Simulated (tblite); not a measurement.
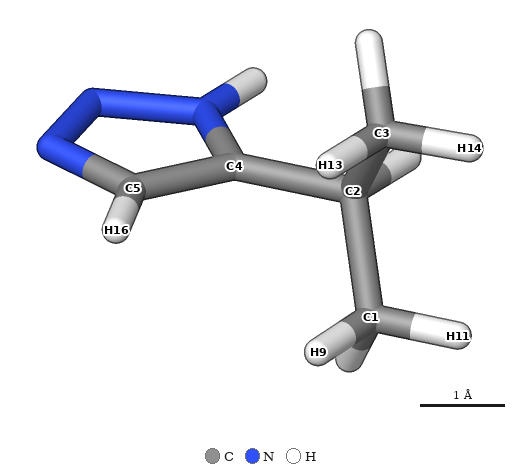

Figure 1. The starting structure (stick view, seen at a tilt; atoms are numbered from 1 in the order of the input). Bond lengths as drawn: C–C 1.38 to 1.53 Å, C–H 1.07 to 1.10 Å, C–N 1.35 to 1.36 Å, H–N 1.01 Å and N–N 1.28 to 1.33 Å.

## Molecular dynamics, with input and output: C5H9N3

System: C5H9N3, SMILES CC(C)c1cnn[nH]1.
Method: GFN2-xTB Langevin dynamics, gas phase (tblite 0.8.0).

It belongs to a series of runs on one base structure; here: COCH3 replaced by iPr.

## What the program printed
```
t/fs     T/K      E/eV
    0.0   172.7   -654.12370
   25.0   126.3   -653.86301
   50.0   176.8   -653.85089
   75.0   180.3   -653.81409
  100.0   158.7   -653.81785
  125.0   191.7   -653.83514
  150.0   170.5   -653.83773
  175.0   169.9   -653.83947
  200.0   209.1   -653.85491
  225.0   157.2   -653.78935
  250.0   193.3   -653.89924
  275.0   184.1   -653.88599
  300.0   137.7   -653.85374
  325.0   190.2   -653.81563
  350.0   121.6   -653.74218
  375.0   194.2   -653.84167
  400.0   211.9   -653.82021
  425.0   183.2   -653.76159
  450.0   185.2   -653.73953
  475.0   202.9   -653.62760
  500.0   209.0   -653.74959
  525.0   215.2   -653.87063
  550.0   214.6   -653.78921
  575.0   195.9   -653.61991
  600.0   274.2   -653.76839
  625.0   219.6   -653.57296
  650.0   219.6   -653.63013
  675.0   238.2   -653.66355
  700.0   208.7   -653.62625
  725.0   212.2   -653.66571
  750.0   283.8   -653.67193
  775.0   277.9   -653.73927
  800.0   211.3   -653.51098
  825.0   195.0   -653.51157
  850.0   240.8   -653.63667
  875.0   242.5   -653.63987
  900.0   222.0   -653.57969
  925.0   243.5   -653.75470
  950.0   167.9   -653.69357
  975.0   215.4   -653.70353
 1000.0   257.8   -653.73012
```

## Trajectory as extended XYZ (Å, eV, eV/Å), 6 of the 41 frames kept, from step=0 to step=40
```
17
Properties=species:S:1:pos:R:3:forces:R:3 step=0 time_fs=0.0 energy=-654.12370 temperature=172.7
C    -1.2888    1.2323   -0.3554    0.0037  -0.0045   0.0029
C    -0.6553   -0.1608   -0.3947    0.0021   0.0008  -0.0003
C    -1.3121   -1.0856    0.6333    0.0018   0.0042  -0.0045
C     0.8089   -0.0642   -0.1343    0.0014  -0.0036  -0.0024
C     1.5457    0.3849    0.9430   -0.0015   0.0008  -0.0015
N     2.8534    0.2494    0.6534   -0.0015  -0.0003  -0.0003
N     2.9802   -0.2467   -0.5144    0.0025   0.0016   0.0022
N     1.7635   -0.4478   -1.0177    0.0042  -0.0014   0.0007
H    -1.1689    1.6713    0.6319   -0.0019   0.0022  -0.0005
H    -0.8179    1.8901   -1.0830   -0.0054  -0.0060  -0.0009
H    -2.3507    1.1683   -0.5809    0.0062  -0.0006   0.0004
H    -0.7992   -0.5871   -1.3954   -0.0027   0.0053   0.0038
H    -1.1952   -0.6789    1.6347    0.0006  -0.0021  -0.0032
H    -2.3737   -1.1871    0.4209    0.0020  -0.0005   0.0034
H    -0.8568   -2.0734    0.6078   -0.0046   0.0024  -0.0004
H     1.2205    0.7852    1.8802   -0.0024   0.0004   0.0009
H     1.6394   -0.8379   -1.9392   -0.0046   0.0012  -0.0003
17
Properties=species:S:1:pos:R:3:forces:R:3 step=8 time_fs=200.0 energy=-653.85491 temperature=209.1
C    -1.4188    1.1408   -0.8576   -0.5627  -0.8016   1.0488
C    -0.8774   -0.2053   -0.3003    0.0939  -0.0138  -0.6746
C    -1.7361   -0.6389    0.8943    0.9758  -0.6025   1.1015
C     0.6183   -0.1419   -0.0326   -1.0904  -0.2610  -0.4140
C     1.3755    0.6769    0.7686   -0.0691  -0.0238   0.0992
N     2.6569    0.2905    0.6711    0.5026  -0.3721  -1.2123
N     2.7622   -0.6643   -0.2146   -0.4487   0.5988   1.3446
N     1.5358   -0.9644   -0.6247   -0.7068  -0.0366  -0.0212
H    -1.1832    1.8745   -0.1152    0.1851   0.6847   0.2578
H    -0.9919    1.4177   -1.7931    0.2631   0.0404  -0.5793
H    -2.5227    1.1176   -0.9215    0.5912  -0.1929  -0.1919
H    -1.0270   -0.9696   -1.0746    0.1291  -0.0141  -0.0548
H    -2.0295    0.1890    1.5308    0.0447   0.2350  -0.1117
H    -2.6301   -1.1426    0.5586   -0.1376  -0.0528  -0.1091
H    -1.1790   -1.3421    1.5790   -0.4484   0.5242  -0.8167
H     1.0308    1.5162    1.3496    0.3004  -0.2833   0.0795
H     1.3087   -1.7639   -1.2260    0.3779   0.5713   0.2542
17
Properties=species:S:1:pos:R:3:forces:R:3 step=16 time_fs=400.0 energy=-653.82021 temperature=211.9
C    -1.2780    1.4180   -0.8076   -0.8422   0.1409   0.0924
C    -0.9369    0.0360   -0.1915   -1.5898   0.0633  -0.4641
C    -1.9007   -0.3137    0.9716    0.2488   2.5575  -0.2228
C     0.4796   -0.0870    0.1497    1.4729   0.9856   0.5675
C     1.3279    0.6425    0.9872   -0.8025   0.3520   0.1976
N     2.5699    0.1969    0.8444    0.7666   0.3235   0.5182
N     2.6055   -0.7222   -0.0185    0.3161  -0.6099  -0.6337
N     1.3783   -0.8996   -0.4689   -1.0291   0.0843   0.0791
H    -1.0285    2.2650   -0.1678   -0.1430  -0.2685   0.2320
H    -0.6887    1.5472   -1.6978    0.1613   0.0181  -0.4752
H    -2.3735    1.5037   -1.1015    1.3350  -0.2816   0.4883
H    -1.1750   -0.6666   -0.9973    0.1691  -0.2967  -0.0581
H    -1.7730    0.4802    1.7619   -0.1397  -1.0331  -0.5433
H    -2.9215   -0.2453    0.6016    0.0052  -0.0075   0.0442
H    -1.7317   -1.2803    1.3344    0.3469  -1.1461   0.6610
H     1.1939    1.4770    1.6485   -0.4298  -0.1715   0.0113
H     1.1184   -1.4928   -1.2215    0.1543  -0.7104  -0.4944
17
Properties=species:S:1:pos:R:3:forces:R:3 step=24 time_fs=600.0 energy=-653.76839 temperature=274.2
C    -1.5815    1.6086   -0.1271   -1.3167  -0.0856   0.9107
C    -1.1411    0.1359    0.0047    0.2995  -0.0947   0.3002
C    -1.6916   -0.5199    1.3125   -0.5655  -0.4070  -0.4142
C     0.3820    0.1635    0.0651   -1.1893   0.2848   0.0199
C     1.3506    0.8912    0.7153   -0.1155   0.4573   0.4765
N     2.5659    0.3685    0.4771   -0.5195   0.4819   0.4857
N     2.3992   -0.6225   -0.2815    1.1167  -0.8844  -1.1864
N     1.1267   -0.7243   -0.5890   -0.0137  -1.2229  -0.4156
H    -1.1605    2.2294    0.6883   -0.3477  -0.5655  -0.2679
H    -1.2344    2.0480   -1.0316    0.2866   0.1193  -0.8006
H    -2.7076    1.7225   -0.1137    1.1915  -0.2514   0.0855
H    -1.4694   -0.5064   -0.8712    0.3160   0.8660   0.7467
H    -1.2059   -0.0975    2.1643    0.4300   0.3511   0.4891
H    -2.7764   -0.3502    1.4733    0.5824   0.0255  -0.5059
H    -1.5440   -1.6203    1.3739    0.0863   0.7179  -0.3929
H     1.2594    1.7583    1.2957   -0.1598   0.7000   0.6592
H     0.8073   -1.3983   -1.2536   -0.0813  -0.4922  -0.1900
17
Properties=species:S:1:pos:R:3:forces:R:3 step=32 time_fs=800.0 energy=-653.51098 temperature=211.3
C    -1.7829    1.4784   -0.1019   -0.4204   0.6672  -0.0514
C    -1.3114    0.0712    0.1360    1.0638   0.1554   1.5503
C    -1.9090   -0.6358    1.4078   -0.1343  -0.4970  -1.8765
C     0.1873    0.1696    0.3353    0.3704   0.5858  -0.2632
C     1.1559    1.0682    0.8510   -1.9139  -0.0132  -0.7450
N     2.3231    0.4970    0.7475    2.6625  -0.1161   0.5394
N     2.2807   -0.6798    0.2332   -1.7167   1.2749  -0.2937
N     0.9820   -0.8073   -0.0955   -0.0049  -4.0261  -1.0148
H    -1.7086    2.1236    0.7676    0.2604  -0.1728   0.2758
H    -1.1655    1.9096   -0.8776    0.0268   0.2167  -0.2598
H    -2.8137    1.5467   -0.4070   -0.4110  -0.2385  -0.2492
H    -1.4833   -0.5602   -0.7295   -0.1920  -0.0457  -0.1960
H    -1.5646   -0.1857    2.3245    0.1870  -0.0909   0.0759
H    -3.0125   -0.5402    1.3495    0.6774  -0.3388   0.1347
H    -1.5738   -1.7061    1.2682   -0.6319   1.0584   0.8024
H     1.0944    2.1184    1.0376   -0.2193  -0.0699   0.5550
H     0.6826   -1.7129   -0.5908    0.3960   1.6505   1.0162
17
Properties=species:S:1:pos:R:3:forces:R:3 step=40 time_fs=1000.0 energy=-653.73012 temperature=257.8
C    -1.8969    1.9148    0.0157    1.5512  -1.1734  -1.0417
C    -1.4548    0.4246    0.2840   -0.0450   0.5690  -1.3811
C    -2.2078   -0.1369    1.4541   -1.7255  -0.8007   0.0682
C     0.0315    0.2895    0.4801   -0.8885   0.9494  -0.3510
C     1.0174    1.2418    0.6785   -0.5268   0.5389  -0.2778
N     2.2113    0.6203    0.7289   -0.4963   0.3434  -0.1433
N     2.0256   -0.6149    0.5497   -0.1785  -1.0321  -0.0809
N     0.6990   -0.8626    0.3789    1.2489  -0.3472   0.1645
H    -1.6057    2.4998    0.8613   -0.1393   0.4130   0.4277
H    -1.3594    2.3340   -0.8936   -0.7266  -0.5968   1.0161
H    -2.9560    1.9032   -0.1484   -0.3357   0.2597  -0.0236
H    -1.6977   -0.1682   -0.6234    0.0097   0.2016   0.2162
H    -2.0226    0.4667    2.2923    0.2740   0.7352   1.2591
H    -3.3199   -0.2354    1.3767    0.6646   0.7472  -0.5953
H    -1.9814   -1.1534    1.6991    0.8906  -0.6457   0.0491
H     0.8481    2.3118    0.6155    0.4299  -0.4166   0.4631
H     0.3883   -1.7935    0.1272   -0.0066   0.2553   0.2307
```

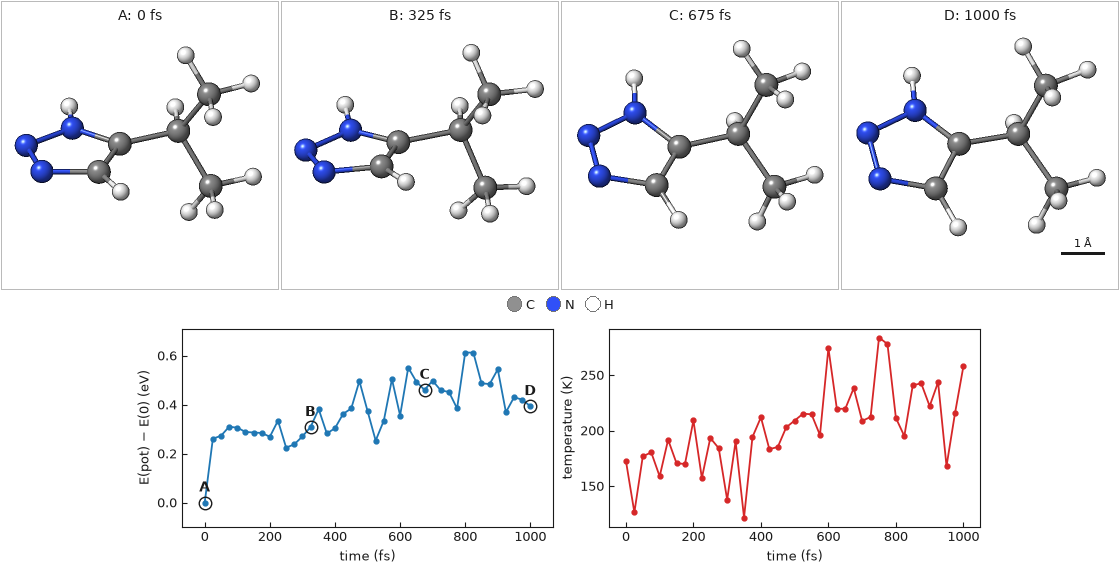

Figure 2. Frames of the molecular dynamics (ball-and-stick, seen at a tilt) above the curves, on which the letters mark them. The trajectory kept here has 41 frames over 1000 fs. The temperature starts at 173 K, ranges from 122 to 284 K and averages 227 K over the second half. The potential energy ends 0.394 eV above its first value. After an unweighted best fit of the last frame on the first, the root-mean-square displacement is 0.57 Å, and H16 has moved furthest (1.34 Å).

This output came from the following input.

## Input file
```
{"job": {"kind": "md", "xc": "GFN2-xTB", "basis": "xTB", "temperature": 200, "steps": 2000, "every": 50}, "charge": 0, "multiplicity": 1}
C     -1.288767     1.232342    -0.355421
C     -0.655300    -0.160815    -0.394735
C     -1.312138    -1.085620     0.633300
C      0.808879    -0.064198    -0.134292
C      1.545672     0.384887     0.942990
N      2.853427     0.249406     0.653392
N      2.980198    -0.246652    -0.514375
N      1.763472    -0.447835    -1.017701
H     -1.168890     1.671324     0.631867
H     -0.817885     1.890092    -1.083038
H     -2.350667     1.168299    -0.580913
H     -0.799229    -0.587052    -1.395389
H     -1.195158    -0.678937     1.634723
H     -2.373740    -1.187088     0.420851
H     -0.856814    -2.073418     0.607834
H      1.220522     0.785170     1.880158
H      1.639421    -0.837874    -1.939161
```

The first line tells a small driver script what to run in tblite; the rest is the geometry in Å.

Launch command:
```bash
OMP_NUM_THREADS=1 python <driver script> task.json out
```

## Summary

```csv
quantity,value
outcome,finished
mean temperature over the second half,227 K
trajectory,"41 frames kept, 1000 fs"
hardware,"1 CPU thread, shared host"
wall time,8.4 s
peak memory,0.18 GiB
```

Hardware: one thread of Intel Xeon 6975P-C. The machine was shared with other jobs.
